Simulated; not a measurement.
# How fast states decay through CsLiMoS2O2

Aim: relax a made-up compound, CsLiMoS2O2, and see how good a tunnel barrier it would be. It is built by putting S for part of the O in the CsLiMoO4 structure of space group F-43m, with the volume rescaled by atomic radii. The parent structure comes from the Materials Project.

Main program and level: unnamed code; PBE DFT, plane waves, PAW files, in the first sound run; inputs show where later runs differ.

The structure was built from a prototype and need not be the compound's stable phase.

### 1. The structure

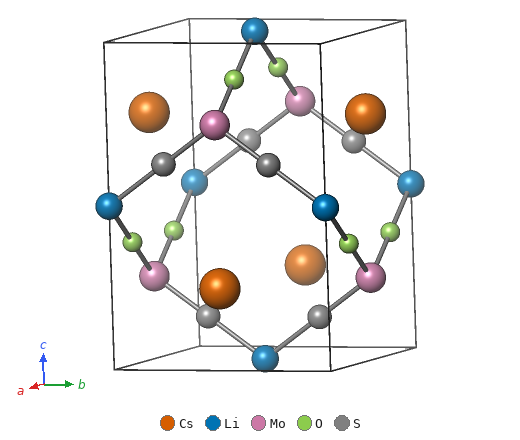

The starting structure, seen slightly off an axis (caesium orange, lithium blue, molybdenum pink, oxygen green, sulfur grey). This picture shows the conventional cell, with its axes. Some periodic images of atoms are drawn too.

### 2. Relaxing the new crystal

The substituted atoms don't fit the parent's cell, so cell and atoms relax together. A small smearing keeps the run stable in case the gap closes on the way.

Contents of input.yaml:

```yaml
crystal:
  lattice:
    - [0.0, 4.3841559953, 4.3841559953]
    - [4.3841559953, 0.0, 4.3841559953]
    - [4.3841559953, 4.3841559953, 0.0]
  atoms:
    - { symbol: Cs, position: [0.25, 0.25, 0.25] }
    - { symbol: Li, position: [0.5, 0.5, 0.5] }
    - { symbol: Mo, position: [0.75, 0.75, 0.75] }
    - { symbol: O, position: [0.62878916, 0.62878916, 0.11363252] }
    - { symbol: S, position: [0.62878916, 0.62878916, 0.62878916] }
    - { symbol: O, position: [0.11363252, 0.62878916, 0.62878916] }
    - { symbol: S, position: [0.62878916, 0.11363252, 0.62878916] }
kpoints:
  mp_grid: { grid: [4, 4, 4] }
scf:
  occupations: { method: gaussian, width: 0.03 }
hamiltonian:
  xc: pbe
output:
  forces: true
  stress: true
relax:
  f_tol: 0.02
  max_steps: 60
  cell: {}
```

On the command line:

```bash
$ dft run input.yaml --threads 2 --pin off --max-ram 4096MiB --backend cpu --events-out ev --progress --plain --runs-dir out
```

Numbers of over 12 decimals in the logs are rounded to 6 here.

The program printed:

```text
Engine: dft, aarch64-unknown-linux-gnu
Pseudopotentials: kind: paw
Pseudopotential: Cs, paw, valence charge 9, recommended cutoff 420 eV (normal), Cs.paw
Pseudopotential: Li, paw, valence charge 3, recommended cutoff 420 eV (normal), Li.paw
Pseudopotential: Mo, paw, valence charge 14, recommended cutoff 420 eV (normal), Mo.paw
Pseudopotential: O, paw, valence charge 6, recommended cutoff 420 eV (normal), O.paw
Pseudopotential: S, paw, valence charge 6, recommended cutoff 420 eV (normal), S.paw
Functional definition: PBE
  parameter kappa = 0.804
  parameter beta = 0.066725
  exchange = pbe_x(kappa = kappa, mu = beta*pi^2/3)
  correlation = pbe_c(beta = beta)
Crystal: 7 atoms, lattice volume = 168.534 Å³
Basis set: ecut = 420 eV, 3287 PW (Γ), exchange–correlation on 90×90×90 points (8 copies of the dense FFT grid, shifted against one another)
Bands: 32, of which v1, the nominal top of the filled ones, is band 25 counted from 1 (24 counted from 0)
Symmetry: 4 space group operations
Space group: Imm2 (ITA 44), of the structure as read, at distance tolerance 5.5e-5 Å
k-points: 18 of 64 (time reversal used)
Non-local potential: Cs, projectors of the file, l = 0: 3, l = 1: 2, l = 2: 2, l = 3: 2
Non-local potential: Li, projectors of the file, l = 0: 3, l = 1: 2, l = 2: 1
Non-local potential: Mo, projectors of the file, l = 0: 3, l = 1: 2, l = 2: 2, l = 3: 1
Non-local potential: O, projectors of the file, l = 0: 2, l = 1: 2, l = 2: 1
Non-local potential: S, projectors of the file, l = 0: 2, l = 1: 2, l = 2: 2
PAW form: soft (Blöchl's): semilocal exchange-correlation on the pseudo side does not see the compensation charge
PAW one-centre angular grid: Cs, 194 points (default); XC on 64 Gauss nodes
PAW one-centre angular grid: Li, 110 points (default); XC on 64 Gauss nodes
PAW one-centre angular grid: Mo, 590 points (default); XC on 64 Gauss nodes
PAW one-centre angular grid: O, 110 points (default); XC on 64 Gauss nodes
PAW one-centre angular grid: S, 110 points (default); XC on 64 Gauss nodes
Initial density: superposition of atomic densities (neutral atoms: chi_scale 0, normalization atom), corrected by the library's trained network
Initial wavefunctions: pseudopotential atomic-orbital guess
Functional: x = pbe(κ = 0.804, μ = 0.219515), c = pbe(β = 0.066725)
SCF iter   1: F=—  HF=-13770.197015 eV  |F-HF|=—  |Δ(HF+E_count)|=         —  Δρ=4.80e-3  dr2=4.58e-2  ethr=1.77e-3  ⟨swp⟩=7.7  Hψ=2820  notcnv=0
preconditioner: auto → Resta (q_TF=auto, 2.228 Å⁻¹)  ε∞=4.0  [insulator: Δε(μ)=2.523 eV  Ē_g=10.118 eV  σ=0.030 eV  W_gap=1.00  n_scr=26 (ndim 8)  ℏωp=17.6 eV  f_vac=0.175  D(μ)=0.00/eV (n_scr^D=0)  ε∞_Penn≈4.0]
SCF iter   2: F=—  HF=-13770.190935 eV  |F-HF|=—  |Δ(HF+E_count)|=   6.08e-3  Δρ=3.55e-3  dr2=1.80e-2  ethr=9.17e-5  ⟨swp⟩=2.6  Hψ=1183  notcnv=0  defer=30
SCF iter   3: F=—  HF=-13770.188574 eV  |F-HF|=—  |Δ(HF+E_count)|=   2.36e-3  Δρ=1.31e-3  dr2=3.01e-3  ethr=3.61e-5  ⟨swp⟩=2.0  Hψ=983  notcnv=0  defer=30
SCF iter   4: F=—  HF=-13770.189925 eV  |F-HF|=—  |Δ(HF+E_count)|=   1.35e-3  Δρ=3.52e-4  dr2=2.89e-4  ethr=6.02e-6  ⟨swp⟩=2.3  Hψ=937  notcnv=0  defer=30
SCF iter   5: F=—  HF=-13770.190121 eV  |F-HF|=—  |Δ(HF+E_count)|=   1.96e-4  Δρ=1.51e-4  dr2=8.88e-5  ethr=5.78e-7  ⟨swp⟩=2.1  Hψ=870  notcnv=0  defer=30
SCF iter   6: F=—  HF=-13770.190200 eV  |F-HF|=—  |Δ(HF+E_count)|=   7.97e-5  Δρ=6.05e-5  dr2=8.84e-6  ethr=1.78e-7  ⟨swp⟩=2.0  Hψ=731  notcnv=0  defer=30
SCF iter   7: F=—  HF=-13770.190203 eV  |F-HF|=—  |Δ(HF+E_count)|=   2.46e-6  Δρ=1.65e-5  dr2=9.28e-7  ethr=1.77e-8  ⟨swp⟩=2.1  Hψ=789  notcnv=0  defer=30
SCF iter   8: F=-13770.190203 eV  HF=-13770.190203 eV  |F-HF|=4.65e-8  |Δ(HF+E_count)|=   1.96e-7  Δρ=3.63e-6  dr2=5.41e-8  ethr=2.00e-10  ⟨swp⟩=3.7  Hψ=2324  notcnv=0
SCF 1 converged in 8 iterations: F = -13770.190203 eV  dr2 = 5.41e-8
  greatest PAW one-centre occupation: 1.000 electrons in one spin orbital (limit 2), on the Li atom at site 1 (counted from 0), in its partial waves of l = 0
relax step   1: F+E_penalty+E_count = -13770.19020268 eV  Δ(F+E_penalty+E_count) = +0.000e0 eV  max|allowed force component| = 2.096e1 eV/Å  Δτ_max = 0.0000 Å  P = +22.146 GPa  Ω = 168.534 Å³  (8 SCF iters, dr2 threshold 1.00e-7 eV, accepted)
Crystal: 7 atoms, lattice volume = 177.361 Å³
Basis set: ecut = 420 eV, 3479 PW (Γ), exchange–correlation on 90×90×90 points (8 copies of the dense FFT grid, shifted against one another)
Initial density: handed on by an earlier stage of this run
Initial wavefunctions: those handed on with the density
SCF iter   1: F=—  HF=-13775.130491 eV  |F-HF|=—  |Δ(HF+E_count)|=         —  Δρ=2.56e-2  dr2=1.99e0  ethr=3.10e-3  ⟨swp⟩=7.1  Hψ=2709  notcnv=0
preconditioner: auto → Resta (q_TF=auto, 2.209 Å⁻¹)  ε∞=4.0  [insulator: Δε(μ)=2.049 eV  Ē_g=10.007 eV  σ=0.030 eV  W_gap=1.00  n_scr=26 (ndim 8)  ℏωp=17.2 eV  f_vac=0.190  D(μ)=0.00/eV (n_scr^D=0)  ε∞_Penn≈4.0]
SCF iter   2: F=—  HF=-13774.897919 eV  |F-HF|=—  |Δ(HF+E_count)|=   2.33e-1  Δρ=1.60e-2  dr2=6.09e-1  ethr=3.10e-3  ⟨swp⟩=3.0  Hψ=1117  notcnv=0  defer=23
SCF iter   3: F=—  HF=-13774.816627 eV  |F-HF|=—  |Δ(HF+E_count)|=   8.13e-2  Δρ=8.37e-3  dr2=1.07e-1  ethr=1.22e-3  ⟨swp⟩=2.0  Hψ=868  notcnv=0  defer=25
SCF iter   4: F=—  HF=-13774.806981 eV  |F-HF|=—  |Δ(HF+E_count)|=   9.65e-3  Δρ=3.75e-3  dr2=3.44e-2  ethr=2.14e-4  ⟨swp⟩=2.0  Hψ=983  notcnv=0  defer=25
SCF iter   5: F=—  HF=-13774.802130 eV  |F-HF|=—  |Δ(HF+E_count)|=   4.85e-3  Δρ=8.77e-4  dr2=2.57e-3  ethr=6.89e-5  ⟨swp⟩=2.8  Hψ=1061  notcnv=0  defer=25
SCF iter   6: F=—  HF=-13774.802311 eV  |F-HF|=—  |Δ(HF+E_count)|=   1.81e-4  Δρ=2.83e-4  dr2=3.27e-4  ethr=5.13e-6  ⟨swp⟩=2.6  Hψ=905  notcnv=0  defer=25
SCF iter   7: F=—  HF=-13774.802326 eV  |F-HF|=—  |Δ(HF+E_count)|=   1.57e-5  Δρ=6.40e-5  dr2=1.38e-5  ethr=6.53e-7  ⟨swp⟩=2.0  Hψ=820  notcnv=0  defer=25
SCF iter   8: F=—  HF=-13774.802321 eV  |F-HF|=—  |Δ(HF+E_count)|=   5.13e-6  Δρ=1.51e-5  dr2=9.22e-7  ethr=2.76e-8  ⟨swp⟩=2.0  Hψ=878  notcnv=0  defer=25
SCF iter   9: F=-13774.802320 eV  HF=-13774.802320 eV  |F-HF|=5.38e-8  |Δ(HF+E_count)|=   7.55e-7  Δρ=4.37e-6  dr2=7.17e-8  ethr=1.40e-9  ⟨swp⟩=4.0  Hψ=1875  notcnv=0
SCF 2 converged in 9 iterations: F = -13774.802320 eV  dr2 = 7.17e-8
relax step   2: F+E_penalty+E_count = -13774.80232037 eV  Δ(F+E_penalty+E_count) = -4.612e0 eV  max|allowed force component| = 3.158e0 eV/Å  Δτ_max = 0.1950 Å  P = +6.337 GPa  Ω = 177.361 Å³  energy of the carried Pulay correction = -7.948e-3 eV  (9 SCF iters, dr2 threshold 7.00e-7 eV, accepted)
Crystal: 7 atoms, lattice volume = 187.021 Å³
[...]
relax step   7: F+E_penalty+E_count = -13776.12979683 eV  Δ(F+E_penalty+E_count) = -3.398e-3 eV  max|allowed force component| = 8.271e-2 eV/Å  Δτ_max = 0.0198 Å  P = +0.037 GPa  Ω = 207.199 Å³  energy of the carried Pulay correction = -3.207e-2 eV  (6 SCF iters, dr2 threshold 5.57e-7 eV, accepted)
relax step   8: F+E_penalty+E_count = -13776.13068874 eV  Δ(F+E_penalty+E_count) = -8.919e-4 eV  max|allowed force component| = 1.119e-2 eV/Å  Δτ_max = 0.0191 Å  P = +0.023 GPa  Ω = 207.252 Å³  energy of the carried Pulay correction = -3.211e-2 eV  (6 SCF iters, dr2 threshold 4.28e-7 eV, accepted)
relax step   9: F+E_penalty+E_count = -13776.28328853 eV  Δ(F+E_penalty+E_count) = -1.526e-1 eV  max|allowed force component| = 2.265e-2 eV/Å  Δτ_max = 0.0000 Å  P = +0.920 GPa  Ω = 207.252 Å³  stress off target by 1.54e0 GPa  SCF on the basis re-selected at this cell (its energy is not comparable with the rows above)  (9 SCF iters)
relax step  10: F+E_penalty+E_count = -13776.31610536 eV  Δ(F+E_penalty+E_count) = -3.282e-2 eV  max|allowed force component| = 5.233e-2 eV/Å  Δτ_max = 0.0358 Å  P = +0.314 GPa  Ω = 211.972 Å³  energy of the carried Pulay correction = -3.871e-3 eV  (7 SCF iters, dr2 threshold 7.00e-7 eV, accepted)
relax step  11: F+E_penalty+E_count = -13776.32422458 eV  Δ(F+E_penalty+E_count) = -8.119e-3 eV  max|allowed force component| = 2.812e-2 eV/Å  Δτ_max = 0.0268 Å  P = +0.053 GPa  Ω = 216.127 Å³  energy of the carried Pulay correction = -7.880e-3 eV  (7 SCF iters, dr2 threshold 7.00e-7 eV, accepted)
relax step  12: F+E_penalty+E_count = -13776.32460903 eV  Δ(F+E_penalty+E_count) = -3.845e-4 eV  max|allowed force component| = 1.954e-2 eV/Å  Δτ_max = 0.0266 Å  P = -0.039 GPa  Ω = 216.714 Å³  energy of the carried Pulay correction = -8.491e-3 eV  (7 SCF iters, dr2 threshold 4.94e-8 eV, accepted)
relax step  13: F+E_penalty+E_count = -13776.32529709 eV  Δ(F+E_penalty+E_count) = -6.881e-4 eV  max|allowed force component| = 1.183e-2 eV/Å  Δτ_max = 0.0458 Å  P = -0.020 GPa  Ω = 216.730 Å³  energy of the carried Pulay correction = -8.514e-3 eV  (8 SCF iters, dr2 threshold 9.11e-9 eV, accepted)
relax step  14: F+E_penalty+E_count = -13776.33730997 eV  Δ(F+E_penalty+E_count) = -1.201e-2 eV  max|allowed force component| = 1.163e-2 eV/Å  Δτ_max = 0.0000 Å  P = +0.011 GPa  Ω = 216.730 Å³  stress off target by 9.68e-2 GPa  SCF on the basis re-selected at this cell (its energy is not comparable with the rows above)  (9 SCF iters)
relax step  15: F+E_penalty+E_count = -13776.33769490 eV  Δ(F+E_penalty+E_count) = -3.849e-4 eV  max|allowed force component| = 1.915e-2 eV/Å  Δτ_max = 0.0131 Å  P = -0.014 GPa  Ω = 216.829 Å³  energy of the carried Pulay correction = -1.002e-4 eV  (7 SCF iters, dr2 threshold 2.34e-8 eV, accepted)
Basis set: ecut = 420 eV, 4249 PW (Γ), exchange–correlation on 96×108×96 points (8 copies of the dense FFT grid, shifted against one another)
iter 1 solved again at ethr=3.81e-7 eV; its pass at ethr=3.10e-3 eV (dr2=1.90e-4 eV) is discarded
SCF iter   1: F=—  HF=-13776.337636 eV  |F-HF|=—  |Δ(HF+E_count)|=         —  Δρ=3.56e-5  dr2=1.78e-7  ethr=3.81e-7  ⟨swp⟩=3.0  Hψ=4263  notcnv=0
eigensolver tolerance schedule: the retry pair's looser diagonalisation over-reported the residual by 1066.98 of it (diagonalisation noise at 0.15 of the residual, at the tolerance the schedule requests for it); recorded, not acted on — ethr = c·dr2/N_el stays at c = 1.0e-1
preconditioner: auto → Resta (q_TF=auto, 2.136 Å⁻¹)  ε∞=3.6  [insulator: Δε(μ)=2.307 eV  Ē_g=9.675 eV  σ=0.030 eV  W_gap=1.00  n_scr=38 (ndim 8)  ℏωp=15.5 eV  f_vac=0.228  D(μ)=0.00/eV (n_scr^D=0)  ε∞_Penn≈3.6]
SCF iter   2: F=—  HF=-13776.337738 eV  |F-HF|=—  |Δ(HF+E_count)|=   1.02e-4  Δρ=1.80e-5  dr2=5.04e-8  ethr=3.57e-10  ⟨swp⟩=3.2  Hψ=1311  notcnv=0
SCF iter   3: F=—  HF=-13776.337803 eV  |F-HF|=—  |Δ(HF+E_count)|=   6.51e-5  Δρ=6.19e-6  dr2=4.71e-8  ethr=1.01e-10  ⟨swp⟩=2.9  Hψ=1013  notcnv=0
SCF iter   4: F=—  HF=-13776.337809 eV  |F-HF|=—  |Δ(HF+E_count)|=   5.73e-6  Δρ=1.24e-6  dr2=2.52e-9  ethr=9.41e-11  ⟨swp⟩=2.0  Hψ=854  notcnv=0
SCF iter   5: F=—  HF=-13776.337809 eV  |F-HF|=—  |Δ(HF+E_count)|=   2.16e-7  Δρ=4.02e-7  dr2=3.75e-10  ethr=5.04e-12  ⟨swp⟩=2.0  Hψ=771  notcnv=0
SCF iter   6: F=-13776.337809 eV  HF=-13776.337809 eV  |F-HF|=4.07e-10  |Δ(HF+E_count)|=   7.91e-9  Δρ=1.55e-7  dr2=6.94e-11  ethr=1.00e-12  ⟨swp⟩=3.1  Hψ=2197  notcnv=0
SCF 16 converged in 6 iterations: F = -13776.337809 eV  dr2 = 6.94e-11
relax step  16: F+E_penalty+E_count = -13776.33780893 eV  Δ(F+E_penalty+E_count) = -1.140e-4 eV  max|allowed force component| = 1.912e-2 eV/Å  Δτ_max = 0.0000 Å  P = -0.014 GPa  Ω = 216.829 Å³  stress off target by 1.70e-2 GPa  SCF on the basis re-selected at this cell (its energy is not comparable with the rows above)  (6 SCF iters)
basis re-selected at this cell: Δ(F+E_penalty+E_count) = -1.140e-4 eV, ΔP = +0.001 GPa vs the last step (what re-selecting the basis moved, of the pressure what is left beyond the Pulay correction that the steps carried, after the strain that the cell walked since its last selection, with what the two solves' SCF thresholds leave and, on support functions, any second-order correction that the steps lacked; it is no measure of the basis error at this ecutwfc). The dense FFT grid was sized anew with the basis: this SCF ran on 48×54×48 points, the steps before it on 48×50×48, so part of this shift can come from that change (see relax.cell in the input reference). [rest of the remark cut]
SCF converged after 6 iterations
Free energy (F): -13776.337809 eV
Harris-Foulkes:  -13776.337809 eV  (|F-HF|=4.07e-10)
Internal energy: -13776.337809 eV  (E = F + TS)
E sigma→0 (E₀):  -13776.337809 eV
Fermi energy:    2.647290 eV
--- Per-component energies (eV) ---
  E_band       = -598.034446
  E_kinetic    = 1163.132348
  E_local      = -4662.016610  (includes V_loc(G=0)·N_el)
  E_nonlocal   = 291.125697
  E_hartree    = 1797.859750
  E_xc         = -707.979274
  E_vxc        = -728.703278  (∫ρ·V_xc dr)
  E_paw        = -9804.628516  (= ΣΔE_a)
  E_vpaw       = -257.296891  (= ΣTr[D̂ρ^β])
  E_aug_tail   = 0.004931  (compensation charges beyond the density's cutoff)
  E_ewald      = -1853.836135
  E_smearing   = -0.000000  (= −TS)
  E_closure    = 0.000000  (closes the sum)
  Σ components = -13776.337809   (vs F -13776.337809, Δ=0.00e0)
--- Forces (eV/Å), atoms counted from 1 ---
  atom   1  Cs    -0.00000000    -0.00173437    -0.00000000
  atom   2  Li     0.00000000    -0.00159472     0.00000000
  atom   3  Mo     0.00000000     0.01911774     0.00000000
  atom   4  O     -0.00628374    -0.00977085     0.00628374
  atom   5  S      0.00811230     0.00187664     0.00811230
  atom   6  O      0.00628374    -0.00977085    -0.00628374
  atom   7  S     -0.00811230     0.00187664    -0.00811230
  max |Σ_I F_I| component: 2.24e-7 eV/Å
--- Stress (GPa, compression-positive) ---
       -0.013897       0.000000       0.003131
        0.000000      -0.013827       0.000000
        0.003131       0.000000      -0.013897
  P = ⅓ Tr σ = -0.0139 GPa (-0.139 kbar)
--- Relaxed structure (13 steps of the walk, 13 accepted, 3 SCFs on fresh bases) ---
  F+E_penalty+E_count = -13776.33780893 eV   max|allowed force component| = 1.912e-2 eV/Å   (the final SCF, on the basis selected at the relaxed cell)
  cell:  # Å, volume = 216.8293 Å³
    - [0.519684, 4.775978, 4.792709]
    - [5.312393, 0, 5.312393]
    - [4.792709, 4.775978, 0.519684]
  atoms:
    - { symbol: Cs, position: [0.276848, 0.223152, 0.276848] }
    - { symbol: Li, position: [0.466728, 0.533272, 0.466728] }
    - { symbol: Mo, position: [0.761604, 0.738396, 0.761604] }
    - { symbol: O, position: [0.632463, 0.631860, 0.103817] }
    - { symbol: S, position: [0.629271, 0.627475, 0.629271] }
    - { symbol: O, position: [0.103817, 0.631860, 0.632463] }
    - { symbol: S, position: [0.629271, 0.113983, 0.629271] }
```

It took 65 s on 2 threads of Arm Neoverse V2, shared host; peak memory 0.51 GiB.

Step by step:

| step | energy less that of the first step (eV) | largest force component (eV/Å) | pressure (GPa) | volume (Å³) |
| --- | --- | --- | --- | --- |
| 1 | 0.0000 | 20.9639 | 22.15 | 168.53 |
| 2 | -4.6121 | 3.1580 | 6.34 | 177.36 |
| 3 | -5.3425 | 2.1228 | 3.46 | 187.02 |
| 4 | -5.8228 | 0.8455 | 1.40 | 199.26 |
| 5 | -5.9086 | 0.6630 | -0.58 | 209.30 |
| 6 | -5.9362 | 0.0944 | 0.08 | 207.40 |
| 7 | -5.9396 | 0.0827 | 0.04 | 207.20 |
| 8 | -5.9405 | 0.0112 | 0.02 | 207.25 |
| 9* | -6.0931 | 0.0226 | 0.92 | 207.25 |
| 10 | -6.1259 | 0.0523 | 0.31 | 211.97 |
| 11 | -6.1340 | 0.0281 | 0.05 | 216.13 |
| 12 | -6.1344 | 0.0195 | -0.04 | 216.71 |
| 13 | -6.1351 | 0.0118 | -0.02 | 216.73 |
| 14* | -6.1471 | 0.0116 | 0.01 | 216.73 |
| 15 | -6.1475 | 0.0191 | -0.01 | 216.83 |
| 16* | -6.1476 | 0.0191 | -0.01 | 216.83 |

Relaxation steps marked * repeat the geometry before them on a plane-wave basis chosen anew for their cell, so energy and pressure can jump there.

The run keeps the 4 symmetry operations that it works with, so distortions that break them were not tested.

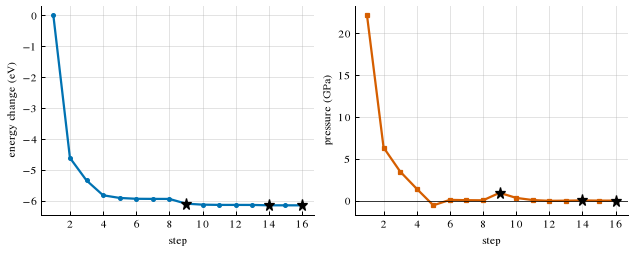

Energy and pressure along the relaxation. Stars mark steps on a basis chosen anew.

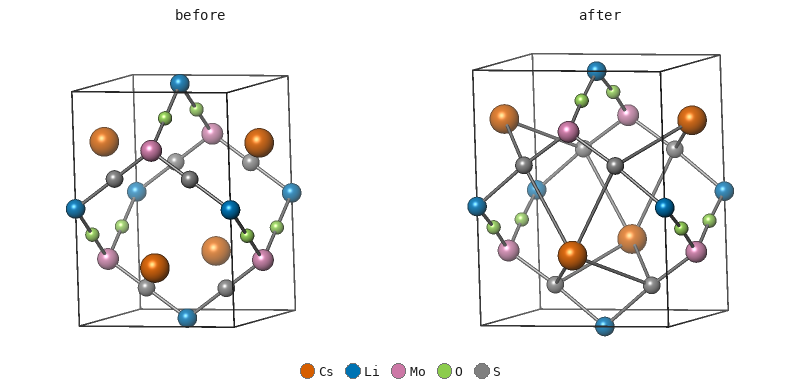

The structure before and after the relaxation, drawn at the same scale.

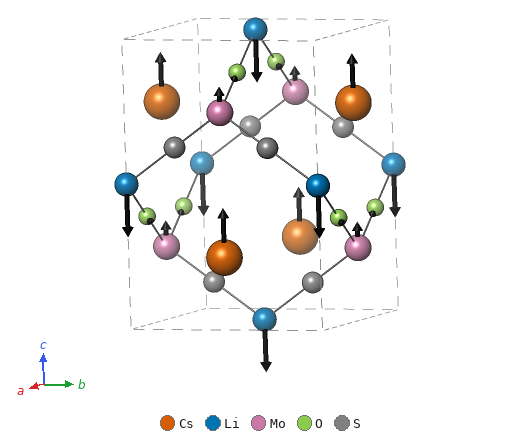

Displacements in the relaxation, exaggerated, measured against the changing cell; the longest in the cell stands for 0.32 Å. Some periodic images of atoms are drawn too.

| cell as run | before | after | change |
| --- | --- | --- | --- |
| a (Å) | 6.200 | 6.786 | +9.4 % |
| b (Å) | 6.200 | 7.513 | +21.2 % |
| c (Å) | 6.200 | 6.786 | +9.4 % |
| α (°) | 60.00 | 56.39 | -6.0 % |
| β (°) | 60.00 | 52.88 | -11.9 % |
| γ (°) | 60.00 | 56.39 | -6.0 % |
| volume (Å³/atom) | 24.08 | 30.98 | +28.7 % |

The atoms that moved most (Å, as changes of fractional coordinates times the final cell):

| atom | dx | dy | dz | length |
| --- | --- | --- | --- | --- |
| Li2 | 0.000 | -0.318 | 0.000 | 0.318 |
| Cs1 | 0.000 | 0.256 | 0.000 | 0.256 |
| Mo3 | 0.000 | 0.111 | 0.000 | 0.111 |
| O6 | 0.029 | -0.029 | -0.029 | 0.050 |
| O4 | -0.029 | -0.029 | 0.029 | 0.050 |
| S7 | 0.004 | 0.005 | 0.004 | 0.008 |
| S5 | -0.004 | 0.005 | -0.004 | 0.008 |

Numbers from this step:

* free energy: -13776.3378 eV
* Fermi energy: 2.647 eV
* pressure: -0.01387 GPa

The largest force component on a free atom ends at 0.019 eV/Å.

(Continued in part 2 of 2.)

[Logs are printed without paths, hosts, clocks, repeated set-up lines and the standing remarks that a program may print on its own settings, such as how far it seeks lower states.]

[Hosts, paths, dates, database ids (printed as entryN), source tags and the programs' standing remarks are cut or masked in the printed files.]
